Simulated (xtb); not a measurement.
## Calculation of the molecule and its ions, with input and output: GeBH4OF (part 1 of 2)

System: GeBH4OF, SMILES O[B](F)[GeH3].
Method: GFN1-xTB (xtb 6.7.1).

The geometry was optimised with GFN2-xTB.

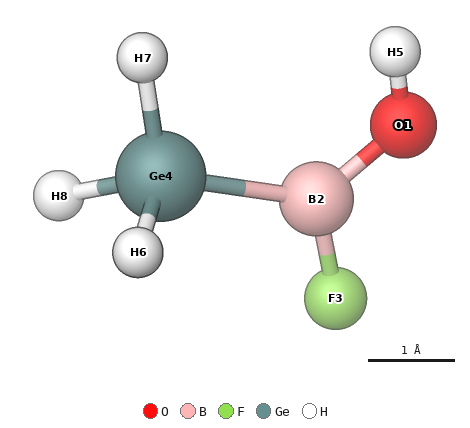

**Figure 1.** The structure as given in the input (ball-and-stick view, seen at a tilt; atoms are numbered from 1 in the order of the input). Sticks mark near contacts. Bond lengths as drawn: B–F 1.33 Å, B–Ge 2.03 Å, B–O 1.33 Å, Ge–H 1.49 to 1.50 Å and H–O 0.96 Å.

Input file (struc.tmol)
```
$coord
      3.361407035962      1.350587261270     -1.132059332218  o
      1.951387888072     -0.217299607071      0.229885183061  b
      3.250895852194     -1.806767147755      1.676357147894  f
     -1.884831733963     -0.432709488017      0.339942832559  ge
      2.543004445909      2.543968206232     -2.214399970098  h
     -3.057728047734      0.284932905071      2.802350459253  h
     -3.189479753143      1.257367071542     -1.526936503220  h
     -2.974674584557     -2.980079201274     -0.175158714492  h
$end
```

File .CHRG
```
0
```

File .UHF
```
0
```

Hardware: 1 thread of Intel Xeon @ 2.50GHz (Skylake/Cascade Lake), 189 GiB of memory available, shared host.

Launch command:
```bash
xtb struc.tmol --vipea --gfn 2 --acc 30 > out.txt
```

The program's output
```
* xtb version 6.7.1
   ID    Z sym.   atoms
    1    8 o      1
    2    5 b      2
    3    9 f      3
    4   32 ge     4
    5    1 h      5-8

           -------------------------------------------------
          |                Calculation Setup                |
           -------------------------------------------------

          program call               : xtb struc.tmol --vipea --gfn 2 --acc 30
          coordinate file            : struc.tmol
          omp threads                :                     1

           -------------------------------------------------
          |                 G F N 1 - x T B                 |
           -------------------------------------------------

      * Hamiltonian:
        H0-scaling (s, p, d)           1.850000    2.250000    2.000000
        zeta-weighting                 0.000000
      * Dispersion:
        s8                             2.400000
        a1                             0.630000
        a2                             5.000000
        s9                             0.000000
      * Repulsion:
        kExp                           1.500000
        rExp                           1.000000
      * Coulomb:
        alpha                          2.000000
        third order                    atomic
        anisotropic                    false
      * Halogen bond correction:
        rad-scale                      1.300000
        damping                        0.440000

          ...................................................
          :                      SETUP                      :
          :.................................................:
          :  # basis functions                  30          :
          :  # atomic orbitals                  29          :
          :  # shells                           17          :
          :  # electrons                        24          :
          :  # halogen bonds                     0          :
          :  max. iterations                   250          :
          :  Hamiltonian                  GFN1-xTB          :
          :  restarted?                      false          :
          :  GBSA solvation                  false          :
          :  PC potential                    false          :
          :  electronic temp.          300.0000000     K    :
          :  accuracy                   30.0000000          :
          :  -> integral cutoff          0.2000000E+02      :
          :  -> integral neglect         0.3000000E-06      :
          :  -> SCF convergence          0.3000000E-04 Eh   :
          :  -> wf. convergence          0.6000000E-03 e    :
          :  Broyden damping             0.4000000          :
          :  net charge                          0          :
          :  unpaired electrons                  0          :
          ...................................................

 iter      E             dE          RMSdq      gap      omega  full diag
   1    -15.1350956 -0.151351E+02  0.657E+00    5.30       0.0  T
   2    -15.2406098 -0.105514E+00  0.343E+00    4.44       1.0  T
   3    -15.2422994 -0.168958E-02  0.136E+00    4.58       1.0  T
   4    -15.2445788 -0.227942E-02  0.369E-01    4.35       1.0  T
   5    -15.2462146 -0.163579E-02  0.662E-02    4.46       1.0  T
   6    -15.2462389 -0.242981E-04  0.306E-02    4.48       1.2  T
   7    -15.2462420 -0.311047E-05  0.158E-02    4.48       2.2  T
   8    -15.2462424 -0.402175E-06  0.517E-03    4.48       6.8  T
   9    -15.2462426 -0.195008E-06  0.410E-04    4.48      86.3  T

   *** convergence criteria satisfied after 9 iterations ***

         #    Occupation            Energy/Eh            Energy/eV
      -------------------------------------------------------------
         1        2.0000           -0.8608515             -23.4250
       ...           ...                  ...                  ...
         6        2.0000           -0.6020747             -16.3833
         7        2.0000           -0.5852323             -15.9250
         8        2.0000           -0.5536180             -15.0647
         9        2.0000           -0.5523881             -15.0312
        10        2.0000           -0.4897412             -13.3265
        11        2.0000           -0.4888403             -13.3020
        12        2.0000           -0.4546880             -12.3727 (HOMO)
        13                         -0.2901980              -7.8967 (LUMO)
        14                         -0.2606011              -7.0913
        15                         -0.2525617              -6.8726
        16                         -0.2290521              -6.2328
        17                         -0.2088538              -5.6832
       ...                                ...                  ...
        29                          0.5837739              15.8853
      -------------------------------------------------------------
                  HL-Gap            0.1644900 Eh            4.4760 eV
             Fermi-level           -0.3724430 Eh          -10.1347 eV

 SCC (total)                   0 d,  0 h,  0 min,  0.013 sec
 SCC setup                      ...        0 min,  0.000 sec (  1.260%)
 Dispersion                     ...        0 min,  0.000 sec (  0.334%)
 classical contributions        ...        0 min,  0.000 sec (  0.148%)
 integral evaluation            ...        0 min,  0.003 sec ( 23.085%)
 iterations                     ...        0 min,  0.004 sec ( 28.771%)
 molecular gradient             ...        0 min,  0.006 sec ( 43.645%)
 printout                       ...        0 min,  0.000 sec (  2.484%)

         :::::::::::::::::::::::::::::::::::::::::::::::::::::
         ::                     SUMMARY                     ::
         :::::::::::::::::::::::::::::::::::::::::::::::::::::
         :: total energy             -15.153706640343 Eh    ::
         :: gradient norm              0.022060996885 Eh/a0 ::
         :: HOMO-LUMO gap              4.475999405963 eV    ::
         ::.................................................::
         :: SCC energy               -15.246242627090 Eh    ::
         :: -> electrostatic           0.073764806089 Eh    ::
         :: repulsion energy           0.094390084440 Eh    ::
         :: dispersion energy         -0.001854097693 Eh    ::
         :: halogen bond corr.         0.000000000000 Eh    ::
         :: add. restraining           0.000000000000 Eh    ::
         :: total charge               0.000000000000 e     ::
         :::::::::::::::::::::::::::::::::::::::::::::::::::::

           -------------------------------------------------
          |        vertical delta SCC IP calculation        |
           -------------------------------------------------

 iter      E             dE          RMSdq      gap      omega  full diag
   1    -14.6741655 -0.146742E+02  0.159E+00    4.48       0.0  T
   2    -14.6854140 -0.112485E-01  0.128E+00    4.14       1.0  T
   3    -14.6860812 -0.667256E-03  0.743E-01    4.11       1.0  T
   4    -14.6857894  0.291837E-03  0.146E-01    4.01       1.0  T
   5    -14.6861708 -0.381443E-03  0.706E-02    4.10       1.0  T
   6    -14.6862697 -0.988581E-04  0.200E-02    4.08       1.8  T
   7    -14.6862735 -0.377121E-05  0.436E-03    4.07       8.1  T
   8    -14.6862735 -0.210636E-07  0.148E-03    4.07      23.9  T
     SCC iter.                  ...        0 min,  0.003 sec
     gradient                   ...        0 min,  0.008 sec
------------------------------------------------------------------------
empirical IP shift (eV):    4.8455
delta SCC IP (eV):   10.3920
------------------------------------------------------------------------
           -------------------------------------------------
          |        vertical delta SCC EA calculation        |
           -------------------------------------------------

 iter      E             dE          RMSdq      gap      omega  full diag
   1    -15.3179268 -0.153179E+02  0.300E+00    0.91       0.0  T
   2    -15.3891194 -0.711926E-01  0.231E+00    1.38       1.0  T
   3    -15.4071731 -0.180537E-01  0.176E+00    0.91       1.0  T
   4    -15.4081200 -0.946973E-03  0.136E+00    1.25       1.0  T
   5    -15.4214278 -0.133078E-01  0.120E+00    0.86       1.0  T
   6    -15.4496225 -0.281947E-01  0.151E+00    0.66       1.0  T
   7    -16.0608052 -0.611183E+00  0.125E+01    0.06       1.0  T
   8    -15.5344233  0.526382E+00  0.964E+00    0.03       1.0  T
   9    -15.4145223  0.119901E+00  0.159E+00    0.77       1.0  T
  10    -15.4149329 -0.410602E-03  0.160E+00    0.78       1.0  T
  11    -15.4240344 -0.910153E-02  0.115E+00    0.84       1.0  T
  12    -15.4361418 -0.121074E-01  0.126E+00    0.74       1.0  T
  13    -15.4771038 -0.409620E-01  0.180E+00    0.57       1.0  T
  14    -15.4705695  0.653430E-02  0.173E+00    0.59       1.0  T
  15    -15.4379484  0.326211E-01  0.129E+00    0.73       1.0  T
  16    -15.4235300  0.144184E-01  0.119E+00    0.81       1.0  T
  17    -15.4088516  0.146784E-01  0.201E+00    0.70       1.0  T
  18    -15.3780238  0.308278E-01  0.391E+00    0.39       1.0  T
  19    -15.4341259 -0.561021E-01  0.848E+00    0.05       1.0  T
  20    -93.5602779 -0.781262E+02  0.464E+01    0.43       1.0  T
  21    -96.0400116 -0.247973E+01  0.393E+01    0.32       1.0  T
  22   -125.5307863 -0.294908E+02  0.625E+01    3.76       1.0  T
  23   -145.7335684 -0.202028E+02  0.398E+01    0.58       1.0  T
  24   -124.0896401  0.216439E+02  0.631E+01    3.50       1.0  T
  25   -141.1037910 -0.170142E+02  0.399E+01    0.17       1.0  T
  26   -124.8546532  0.162491E+02  0.536E+01    2.95       1.0  T
  27   -127.2557851 -0.240113E+01  0.505E+01    2.67       1.0  T
  28   -126.3825883  0.873197E+00  0.528E+01    3.04       1.0  T
  29   -138.3622792 -0.119797E+02  0.417E+01    0.08       1.0  T
  30   -126.0374722  0.123248E+02  0.537E+01    2.62       1.0  T
  31   -134.3844842 -0.834701E+01  0.534E+01    0.48       1.0  T
  32   -134.1790784  0.205406E+00  0.417E+01    0.03       1.0  T
  33   -134.9462928 -0.767214E+00  0.540E+01    0.67       1.0  T
  34    -44.7693678  0.901769E+02  0.271E+01    0.32       1.0  T
  35    -98.2827485 -0.535134E+02  0.457E+01    0.46       1.0  T
  36   -142.2230985 -0.439403E+02  0.532E+01    0.41       1.0  T
  37    -44.6614489  0.975616E+02  0.335E+01    0.29       1.0  T
  38   -150.1516748 -0.105490E+03  0.645E+01    0.79       1.0  T
  39   -142.2419309  0.790974E+01  0.877E+01    2.45       1.0  T
  40   -142.3485873 -0.106656E+00  0.876E+01    2.38       1.0  T
  41   -147.8719998 -0.552341E+01  0.796E+01    0.38       1.0  T
  42   -144.4778520  0.339415E+01  0.837E+01    1.32       1.0  T
  43   -145.8554819 -0.137763E+01  0.801E+01    0.72       1.0  T
  44   -146.9849179 -0.112944E+01  0.739E+01    0.08       1.0  T
  45   -147.4201545 -0.435237E+00  0.655E+01    0.49       1.0  T
  46   -145.3219840  0.209817E+01  0.553E+01    0.71       1.0  T
```

Cost: the xtb run behind this (8 atoms in its input) took 0.25 s (wall time) on one thread of Intel Xeon at 2.5 GHz (Skylake/Cascade Lake). The machine was shared with other jobs.
